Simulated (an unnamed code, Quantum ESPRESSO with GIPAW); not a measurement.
# ²³Na NMR of Na₁₂Si₂P₂O₁₅ glass, atom by atom

The model of phosphosilicate glass has 31 atoms (Na₁₂Si₂P₂O₁₅). It was melted and quenched by classical molecular dynamics and then relaxed with PBE. Each point is one Na atom, with its shielding from a GIPAW calculation (PBE, Quantum ESPRESSO), turned into a shift against Na⁺ in water by a line through measured crystals, and its coupling from the field gradient by the unnamed code. The number in square brackets counts the bonded anions.

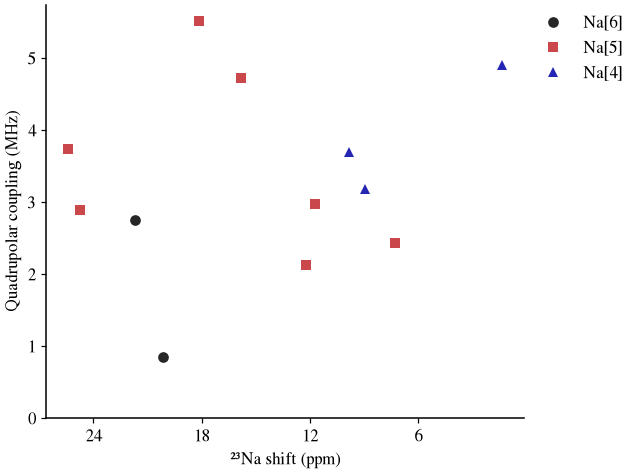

Na[6] averages 20.9 ppm and Na[4] 6.7 ppm. The two don't overlap on this axis. The coupling parts them too: 3.9 MHz on average for the second, 1.8 MHz for the first. With so few atoms and so fast a quench the model tells how the surroundings show in the spectrum, not how common each is in a real glass.

Wall times in the study that this comes from, which may hold more runs than are used here (PBE, Na12Si2P2O15, 31 atoms, k-mesh 2×2×2), on shared hosts:

| program | run | cutoff | hardware | wall time |
| --- | --- | --- | --- | --- |
| unnamed code | cell relaxation | 420 eV | 8 threads of Arm Neoverse V1 | 73 s |
| unnamed code | SCF and fields at the nuclei | 420 eV | 8 threads of Arm Neoverse V1 | 8.5 s |

Each time is that of one step. Some steps read the files of earlier runs, which need not all be listed here.

[This study's Quantum ESPRESSO runs used a patched development version (8.0dev).]
